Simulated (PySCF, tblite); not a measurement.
**C4H11AlOSi: geometry, infrared bands and NMR shifts**

Wanted: the infrared bands and NMR shifts of C4H11AlOSi (`[CH3][AlH][O]/C=C\C[SiH3]`), by calculation.

Computed with tblite 0.8.0 and PySCF 2.14.0, with density-fitted response routines of our own, on a single molecule in the gas phase. Atoms count from 0, in the outputs and in this text.

## 1. The molecule as given

18 atoms, charge 0, multiplicity 1; geometry from: force field or distance geometry start.

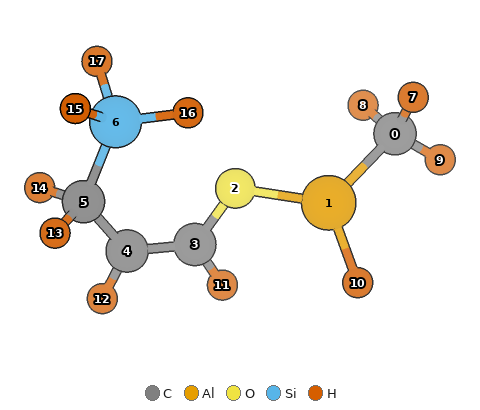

As it starts; carbon grey, aluminium amber, oxygen yellow, silicon blue, hydrogen orange, atoms numbered.

## 2. Optimising the geometry with GFN2-xTB

Job settings and geometry (Å):

```
{"job": {"kind": "relax", "xc": "GFN2-xTB", "basis": "xTB"}, "charge": 0, "multiplicity": 1}
C      3.262500     1.695600    -0.218100
Al     2.093800     0.185500     0.423400
O      0.469900    -0.023200    -0.361900
C      0.126200    -1.292300    -0.812700
C     -1.125000    -1.715000    -0.931100
C     -2.325600    -0.951700    -0.671000
Si    -2.315700     0.738200    -0.091300
H      3.171400     2.529500     0.514200
H      2.843900     1.989600    -1.223100
H      4.310900     1.394000    -0.299000
H      2.936600    -1.145800     0.815900
H      0.952600    -1.956700    -1.032900
H     -1.239300    -2.748900    -1.285100
H     -2.958700    -1.593800     0.003400
H     -2.917100    -0.973900    -1.629200
H     -3.496000     0.909200     0.829000
H     -1.201100     1.289800     0.635300
H     -2.598100     1.676400    -1.206900
```

The run is started by

```console
> OMP_NUM_THREADS=1 python probes_run.py task.json out
```

This one command runs all jobs of the session in turn.

What it wrote:

```text
step      E/eV     max force
  0    -571.84588    3.872
  1    -572.23514    1.548
  2    -572.37629    1.021
  3    -572.47202    1.124
  4    -572.51917    0.803
  5    -572.55705    0.479
  6    -572.57204    0.403
  7    -572.59285    0.324
  8    -572.60782    0.278
  9    -572.62120    0.253
 10    -572.63141    0.277
 11    -572.64267    0.292
 12    -572.65603    0.369
 13    -572.66973    0.363
 14    -572.68068    0.317
 15    -572.68973    0.300
 16    -572.69982    0.341
 17    -572.71565    0.432
 18    -572.73855    0.423
 19    -572.76139    0.423
 20    -572.78212    0.386
 21    -572.80716    0.414
 22    -572.82425    0.396
 23    -572.83699    0.341
 24    -572.84714    0.294
 25    -572.85554    0.241
 26    -572.86320    0.262
 27    -572.87032    0.361
 28    -572.87769    0.305
 29    -572.88841    0.237
 30    -572.90035    0.259
 31    -572.91060    0.257
 32    -572.92067    0.266
 33    -572.92946    0.227
 34    -572.93759    0.205
 35    -572.94531    0.228
 36    -572.95431    0.269
 37    -572.96649    0.325
 38    -572.98392    0.365
 39    -573.00694    0.363
 40    -573.03257    0.325
 41    -573.05644    0.379
 42    -573.08111    0.425
 43    -573.11151    0.458
 44    -573.14331    0.393
 45    -573.17062    0.463
 46    -573.17504    0.656
 47    -573.21018    0.377
 48    -573.22827    0.309
 49    -573.25295    0.311
 50    -573.26552    0.290
 51    -573.27595    0.223
 52    -573.28250    0.180
 53    -573.28915    0.158
 54    -573.29440    0.171
 55    -573.29773    0.124
 56    -573.29969    0.087
 57    -573.30142    0.096
 58    -573.30324    0.102
 59    -573.30520    0.102
 60    -573.30699    0.088
 61    -573.30847    0.100
 62    -573.30990    0.094
 63    -573.31142    0.109
 64    -573.31286    0.086
 65    -573.31397    0.081
 66    -573.31483    0.083
 67    -573.31574    0.078
 68    -573.31681    0.071
 69    -573.31779    0.061
 70    -573.31843    0.049
 71    -573.31883    0.044
 72    -573.31925    0.047
 73    -573.31985    0.053
 74    -573.32077    0.064
 75    -573.32203    0.078
 76    -573.32344    0.088
 77    -573.32474    0.089
 78    -573.32589    0.092
 79    -573.32693    0.080
 80    -573.32783    0.058
 81    -573.32869    0.068
 82    -573.32971    0.084
 83    -573.33101    0.101
 84    -573.33248    0.097
 85    -573.33374    0.084
 86    -573.33481    0.078
 87    -573.33588    0.076
 88    -573.33768    0.105
 89    -573.33964    0.109
 90    -573.34150    0.087
 91    -573.34272    0.089
 92    -573.34380    0.073
 93    -573.34496    0.083
 94    -573.34636    0.073
 95    -573.34735    0.072
 96    -573.34784    0.061
 97    -573.34823    0.044
 98    -573.34874    0.048
 99    -573.34923    0.045
100    -573.34965    0.059
101    -573.35002    0.061
102    -573.35043    0.050
103    -573.35087    0.051
104    -573.35129    0.044
105    -573.35166    0.048
106    -573.35205    0.053
107    -573.35259    0.055
108    -573.35346    0.080
109    -573.35467    0.087
110    -573.35603    0.095
111    -573.35729    0.107
112    -573.35852    0.118
113    -573.35995    0.102
114    -573.36149    0.077
115    -573.36248    0.117
116    -573.36328    0.083
117    -573.36412    0.062
118    -573.36524    0.056
119    -573.36654    0.077
120    -573.36851    0.106
121    -573.36992    0.093
122    -573.37092    0.078
123    -573.37182    0.090
124    -573.37251    0.094
125    -573.37337    0.059
126    -573.37416    0.055
127    -573.37457    0.047
128    -573.37502    0.050
129    -573.37551    0.058
130    -573.37602    0.080
131    -573.37663    0.064
132    -573.37732    0.072
133    -573.37793    0.053
134    -573.37843    0.047
135    -573.37896    0.065
136    -573.37959    0.076
137    -573.38027    0.079
138    -573.38095    0.062
139    -573.38174    0.066
140    -573.38285    0.092
141    -573.38400    0.091
142    -573.38537    0.094
143    -573.38641    0.090
144    -573.38772    0.078
145    -573.38880    0.091
146    -573.39002    0.072
147    -573.39124    0.109
148    -573.39210    0.098
149    -573.39294    0.064
150    -573.39390    0.056
151    -573.39455    0.054
152    -573.39539    0.063
153    -573.39597    0.070
154    -573.39659    0.061
155    -573.39722    0.057
156    -573.39763    0.039
157    -573.39793    0.046
158    -573.39820    0.044
159    -573.39876    0.043
160    -573.39911    0.056
161    -573.39964    0.056
162    -573.40011    0.054
163    -573.40056    0.044
164    -573.40094    0.039
165    -573.40134    0.054
166    -573.40181    0.056
167    -573.40235    0.060
168    -573.40297    0.063
169    -573.40355    0.040
170    -573.40398    0.041
171    -573.40431    0.041
172    -573.40449    0.041
173    -573.40465    0.032
174    -573.40483    0.030
175    -573.40509    0.031
176    -573.40526    0.031
177    -573.40540    0.022
178    -573.40549    0.017
179    -573.40556    0.019
180    -573.40563    0.020
181    -573.40572    0.021
182    -573.40582    0.023
183    -573.40592    0.022
184    -573.40601    0.021
185    -573.40609    0.018
186    -573.40616    0.023
187    -573.40624    0.024
188    -573.40633    0.021
189    -573.40640    0.019
190    -573.40646    0.015
191    -573.40650    0.014
192    -573.40654    0.016
193    -573.40658    0.017
194    -573.40662    0.014
195    -573.40665    0.014
196    -573.40668    0.015
197    -573.40671    0.015
198    -573.40675    0.014
199    -573.40679    0.013
200    -573.40682    0.013
201    -573.40686    0.019
202    -573.40689    0.020
203    -573.40694    0.016
204    -573.40700    0.022
205    -573.40707    0.029
206    -573.40714    0.028
207    -573.40721    0.021
208    -573.40726    0.016
209    -573.40731    0.016
210    -573.40735    0.015
211    -573.40739    0.014
212    -573.40741    0.010
```

Relaxation path: (not every step is listed)

| step | energy from step 0 (eV) | largest force (eV/Å) |
| --- | --- | --- |
| 0 | 0.0000 | 3.8718 |
| 1 | -0.3893 | 1.5480 |
| 2 | -0.5304 | 1.0207 |
| 3 | -0.6261 | 1.1238 |
| 4 | -0.6733 | 0.8031 |
| 5 | -0.7112 | 0.4790 |
| 6 | -0.7262 | 0.4026 |
| 7 | -0.7470 | 0.3241 |
| 8 | -0.7619 | 0.2778 |
| 27 | -1.0244 | 0.3611 |
| 46 | -1.3292 | 0.6557 |
| 65 | -1.4681 | 0.0814 |
| 84 | -1.4866 | 0.0971 |
| 103 | -1.5050 | 0.0506 |
| 122 | -1.5250 | 0.0778 |
| 141 | -1.5381 | 0.0906 |
| 160 | -1.5532 | 0.0562 |
| 179 | -1.5597 | 0.0189 |
| 198 | -1.5609 | 0.0143 |
| 207 | -1.5613 | 0.0213 |
| 208 | -1.5614 | 0.0163 |
| 209 | -1.5614 | 0.0162 |
| 210 | -1.5615 | 0.0153 |
| 211 | -1.5615 | 0.0140 |
| 212 | -1.5615 | 0.0098 |

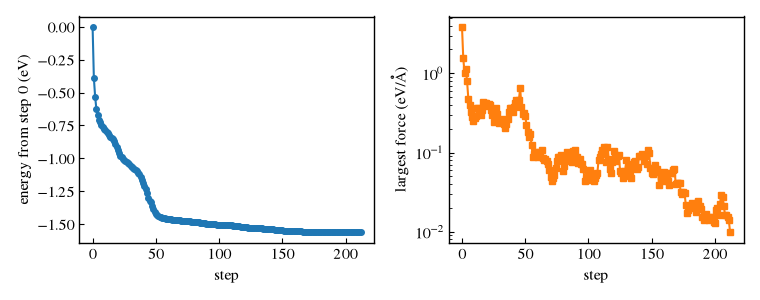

Energy and largest force along the relaxation.

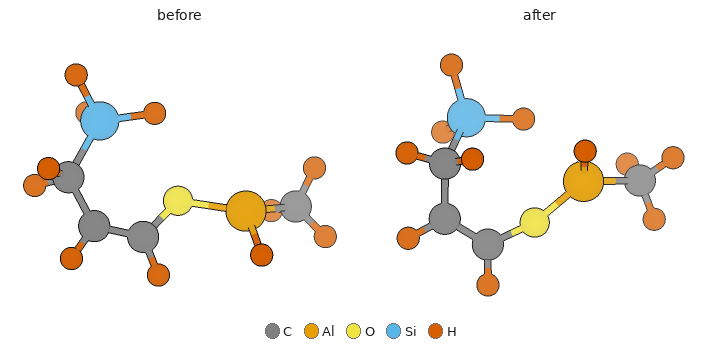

The geometry before (left) and after (right).

Close pairs (by a distance rule), those that changed most:

| bond | before (Å) | after (Å) | change (Å) |
| --- | --- | --- | --- |
| Al1–O2 | 1.816 | 1.659 | -0.156 |
| C5–Si6 | 1.787 | 1.908 | +0.121 |
| Al1–H10 | 1.624 | 1.537 | -0.087 |
| Si6–H16 | 1.440 | 1.491 | +0.051 |
| C4–C5 | 1.446 | 1.494 | +0.048 |
| O2–C3 | 1.390 | 1.345 | -0.044 |
| Si6–H15 | 1.506 | 1.466 | -0.040 |
| C5–H14 | 1.126 | 1.090 | -0.037 |

The end geometry stands in the next job.

## 3. Infrared spectrum with GFN2-xTB

Job settings and geometry (Å):

```
{"job": {"kind": "ir", "xc": "GFN2-xTB", "basis": "xTB"}, "charge": 0, "multiplicity": 1}
C      2.830561     1.613009     0.033989
Al     1.481562     0.231212     0.517131
O      0.939974    -0.873167    -0.596730
C      0.189313    -1.648467    -1.400264
C     -1.128606    -1.741577    -1.269838
C     -1.879822    -1.024395    -0.196010
Si    -1.895654     0.868469    -0.435864
H      3.245128     2.111259     0.913574
H      2.408974     2.398432    -0.603287
H      3.675054     1.192258    -0.523180
H      1.020487    -0.051685     1.955466
H      0.740882    -2.184881    -2.165259
H     -1.681791    -2.358914    -1.959271
H     -1.386824    -1.216830     0.764168
H     -2.894129    -1.416715    -0.129540
H     -2.945255     1.443256     0.410845
H     -0.591163     1.457843    -0.017146
H     -2.137449     1.207211    -1.839960
```

What it wrote:

```text
mode    cm-1     km/mol
  1      42.4      1.49
  2      75.0      0.80
  3      81.1      0.03
  4      98.0      2.07
  5     110.5      0.44
  6     133.7      0.51
  7     189.9      1.56
  8     211.0      2.38
  9     287.1      4.03
 10     385.4     92.83
 11     462.5      9.14
 12     478.9     29.71
 13     502.5     93.31
 14     533.6     44.86
 15     558.7     66.74
 16     584.6    175.72
 17     628.8     17.23
 18     680.5    154.42
 19     710.8     15.24
 20     752.1    179.35
 21     770.1     90.79
 22     787.4    124.67
 23     799.9    248.89
 24     818.5    230.03
 25     823.9    146.75
 26     852.5      0.69
 27    1027.2     23.99
 28    1135.9     17.47
 29    1176.0    122.54
 30    1218.5     21.09
 31    1278.5    126.11
 32    1301.1     11.97
 33    1325.8     68.12
 34    1444.0      4.08
 35    1454.1      2.07
 36    1457.5      0.85
 37    1694.3     68.81
 38    1812.2    288.25
 39    1984.7    771.56
 40    2247.3    319.27
 41    2259.8    294.07
 42    2909.6     19.39
 43    2917.1     26.75
 44    2927.9     28.87
 45    2958.7     31.40
 46    2994.2     30.62
 47    3011.3     49.82
 48    3096.5     43.83
```

Which atoms move in the most intense modes:

| cm⁻¹ | km/mol | atoms |
| --- | --- | --- |
| 585 | 175.7 | H9 27 %, H10 17 %, H8 16 %, C0 15 % |
| 752 | 179.3 | Al1 22 %, H17 16 %, H10 14 %, H15 12 % |
| 800 | 248.9 | H16 28 %, H17 17 %, Si6 12 %, H12 11 % |
| 818 | 230.0 | H16 55 %, H15 31 % |
| 1812 | 288.2 | H10 96 % |
| 1985 | 771.6 | H16 96 % |
| 2247 | 319.3 | H15 97 % |
| 2260 | 294.1 | H17 97 % |

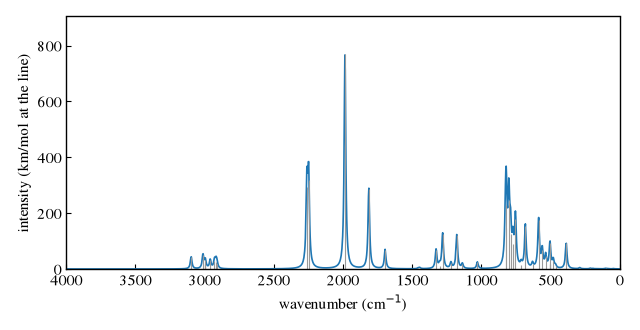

The infrared spectrum from these modes, unscaled. Lines are broadened to a width of 14 cm⁻¹ (Lorentzian).

## 4. NMR shieldings: PBE0/pcSseg-1

Settings changed since step 3:

```diff
@@ -1,2 +1,2 @@
-{"job": {"kind": "ir", "xc": "GFN2-xTB", "basis": "xTB"}, "charge": 0, "multiplicity": 1}
+{"job": {"kind": "nmr", "xc": "PBE0", "basis": "pcSseg-1"}, "charge": 0, "multiplicity": 1}
 C      2.830561     1.613009     0.033989
```

Method: GIAO PBE0/pcSseg-1 NMR shielding, non-relativistic, gas phase.

What it wrote:

```text
coarse grid: 15504 points
cycle   1  E = -765.4698561677  dE =  5.276e-01  |g| = 7.842e-01  |ddm| = 3.717e+00
cycle   2  E = -765.2984689178  dE =  1.714e-01  |g| = 1.218e+00  |ddm| = 1.626e+00
cycle   3  E = -765.5892209692  dE = -2.908e-01  |g| = 1.718e-01  |ddm| = 1.167e+00
cycle   4  E = -765.5945658398  dE = -5.345e-03  |g| = 6.681e-02  |ddm| = 1.837e-01
cycle   5  E = -765.5956117096  dE = -1.046e-03  |g| = 1.987e-02  |ddm| = 6.834e-02
cycle   6  E = -765.5957026203  dE = -9.091e-05  |g| = 5.779e-03  |ddm| = 1.978e-02
cycle   7  E = -765.5957109676  dE = -8.347e-06  |g| = 4.600e-04  |ddm| = 5.070e-03
final grid: 138952 points
cycle   8  E = -765.6470173477  dE = -2.387e-05  |g| = 1.058e-02  |ddm| = 2.636e-02
cycle   9  E = -765.6469884930  dE =  2.885e-05  |g| = 1.605e-02  |ddm| = 1.887e-02
cycle  10  E = -765.6470396774  dE = -5.118e-05  |g| = 2.083e-03  |ddm| = 1.251e-02
cycle  11  E = -765.6470406883  dE = -1.011e-06  |g| = 2.403e-04  |ddm| = 1.991e-03
cycle  12  E = -765.6470406986  dE = -1.034e-08  |g| = 1.075e-04  |ddm| = 2.612e-04
cycle  13  E = -765.6470407011  dE = -2.473e-09  |g| = 3.393e-05  |ddm| = 1.126e-04
cycle  14  E = -765.6470407014  dE = -2.792e-10  |g| = 5.348e-06  |ddm| = 3.277e-05
converged SCF energy = -765.6470407014

GIAO shielding tensors (ppm)
atom      isotropic    diamagn.    paramagn.     s11        s22        s33       span
  0 C      194.569     252.007     -57.438    188.808    194.484    200.416     11.607
  1 Al     393.726     797.821    -404.095    304.194    370.212    506.772    202.578
  2 O      179.881     401.819    -221.938    106.643    136.168    296.832    190.189
  3 C       36.131     246.519    -210.388    -68.914     75.357    101.950    170.864
  4 C       77.370     259.700    -182.331    -25.217    102.484    154.842    180.060
  5 C      178.967     254.029     -75.063    164.964    178.615    193.321     28.357
  6 Si     430.209     880.597    -450.388    387.778    430.455    472.395     84.617
  7 H       31.948      28.973       2.975     27.958     28.515     39.371     11.413
  8 H       31.702      31.053       0.649     27.251     29.569     38.286     11.035
  9 H       31.793      29.069       2.724     27.264     28.984     39.131     11.868
 10 H       26.937      31.111      -4.174     22.887     25.763     32.162      9.276
 11 H       24.957      28.580      -3.623     21.369     26.142     27.358      5.989
 12 H       26.819      31.035      -4.216     24.390     27.339     28.728      4.339
 13 H       29.210      32.800      -3.590     25.561     27.691     34.379      8.818
 14 H       30.126      30.160      -0.035     25.009     28.183     37.186     12.177
 15 H       27.648      29.747      -2.099     24.476     25.147     33.323      8.847
 16 H       27.437      32.924      -5.486     22.021     28.390     31.901      9.880
 17 H       27.855      29.790      -1.935     25.105     25.512     32.948      7.844
```

Run time: 65 s. Hardware: 1 thread of Intel Xeon at 2.70GHz, shared host; peak memory 0.85 GiB.

Shifts follow as δ = σ(reference) − σ, with reference shieldings (ppm) from runs at the same level and on the same kind of geometry: 1H TMS 31.72, 13C TMS 186.9, 29Si TMS 349.2, 17O H2O 336.1, 27Al AlH4- 490.0. The references are single molecules in the gas phase, so shifts against H2O, NH3, PH3, H3PO4 or CFCl3 are not on the usual liquid scales and can be off by tens of ppm. Shifts against hydride references such as AlH4− lie on their own scale. Atoms listed in one row are averaged.

| atoms | environment | σ (ppm) | δ (ppm) |
| --- | --- | --- | --- |
| C3 | alkene carbon bearing oxygen | 36.1 | 150.8 |
| C4 | β carbon of an enol-ether or enamine type C=C | 77.4 | 109.6 |
| C5 | allylic sp3 CH2 bonded to Si | 179.0 | 8.0 |
| C0 | methyl carbon bonded to Al | 194.6 | -7.6 |
| H11 | hydrogen on an alkene carbon bearing oxygen | 24.96 | 6.76 |
| H12 | hydrogen on a β carbon of an enol-ether or enamine type C=C | 26.82 | 4.90 |
| H10 | hydrogen on an aluminium bonded to C, O | 26.94 | 4.78 |
| H15, H16, H17 | hydrogen on a silicon bonded to C | 27.65 | 4.07 |
| H13, H14 | hydrogen on an allylic sp3 CH2 bonded to Si | 29.67 | 2.05 |
| H7, H8, H9 | hydrogen on a methyl carbon bonded to Al | 31.81 | -0.10 |
| Al1 | aluminium bonded to C, O, H | 393.7 | 96.2 |
| O2 | oxygen bonded to C, Al | 179.9 | 156.2 |
| Si6 | silicon bonded to C, 3 H | 430.2 | -81.1 |

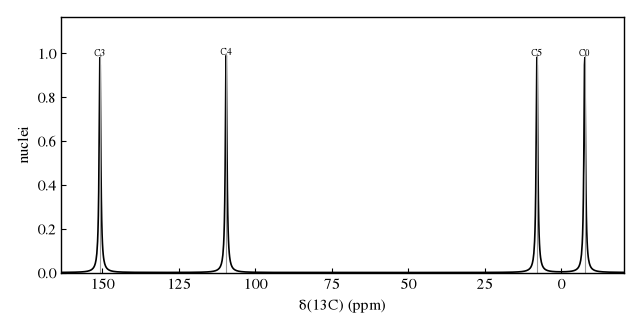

13C lines at the computed shifts, without couplings. Lines are broadened to a width of 0.63 ppm (Lorentzian).

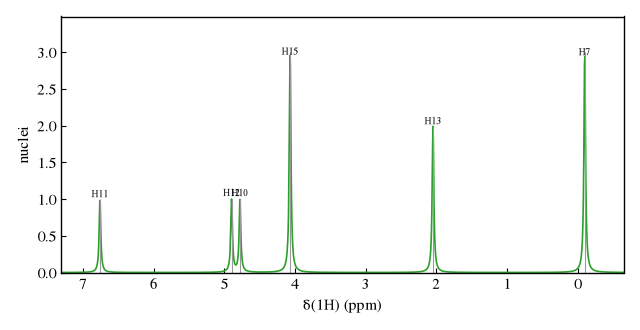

1H lines at the computed shifts, without couplings. Lines are broadened to a width of 0.03 ppm (Lorentzian).

Charges from the same density, by scheme (e):

| atoms | Mulliken | IAO | Hirshfeld | ESP fit |
| --- | --- | --- | --- | --- |
| C0 | -0.73 | -0.80 | -0.28 | -0.87 |
| Al1 | 1.04 | 1.00 | 0.54 | 0.97 |
| O2 | -0.71 | -0.62 | -0.27 | -0.32 |
| C3 | 0.25 | 0.06 | 0.02 | -0.21 |
| C4 | -0.28 | -0.23 | -0.09 | -0.21 |
| C5 | -0.50 | -0.53 | -0.15 | -0.19 |
| Si6 | 0.56 | 0.65 | 0.33 | 0.38 |

Hirshfeld charges:

C0 -0.28; Al1 0.54; O2 -0.27; C3 0.02; C4 -0.09; C5 -0.15; Si6 0.33; H7 0.03; H8 0.03; H9 0.03; H10 -0.17; H11 0.05; H12 0.04; H13 0.04; H14 0.05; H15 -0.08; H16 -0.07; H17 -0.07

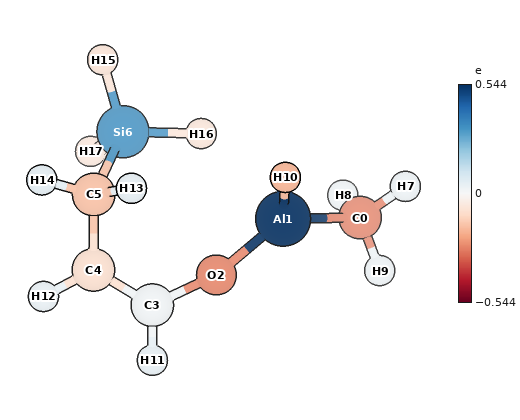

Hirshfeld charges, as colours on the atoms.

Mayer bond orders: C0–Al1 0.86, Al1–O2 0.82, O2–C3 0.97, C3–C4 1.84, C4–C5 1.03, C5–Si6 0.92.

## 5. What came out

```
                                                              quantity                                    value
                             strongest single infrared mode (GFN2-xTB)                    1985 cm⁻¹, 772 km/mol
                                          zero-point energy (GFN2-xTB)                            80.0 kcal/mol
                                13C shifts against TMS (PBE0/pcSseg-1)              150.8, 109.6, 8.0, -7.6 ppm
1H shifts against TMS (PBE0/pcSseg-1, means over atoms taken as alike)  6.76, 4.90, 4.78, 4.07, 2.05, -0.10 ppm
                             27Al shifts against AlH4- (PBE0/pcSseg-1)                                 96.2 ppm
                                17O shifts against H2O (PBE0/pcSseg-1)                                156.2 ppm
                               29Si shifts against TMS (PBE0/pcSseg-1)                                -81.1 ppm
```

Relaxing lowered the energy by 1.562 eV in 212 steps; the close pair that moved most is Al1–O2, from 1.816 to 1.659 Å. All 48 modes are real, so the xTB geometry is a minimum. The strongest single mode, at 1985 cm⁻¹, moves mainly H16. Unscaled tight-binding wavenumbers are off by several per cent, some by more. Its intensities can rank the bands wrongly. C3 (alkene carbon bearing oxygen) lies farthest downfield among carbon, at 150.8 ppm; an sp2 carbon further deshielded by the attached heteroatom. H11 (hydrogen on an alkene carbon bearing oxygen) lies farthest downfield among hydrogen, at 6.76 ppm; olefinic region. At PBE0/pcSseg-1: The largest span, 203 ppm, is at Al1, where the paramagnetic term is -404 ppm.
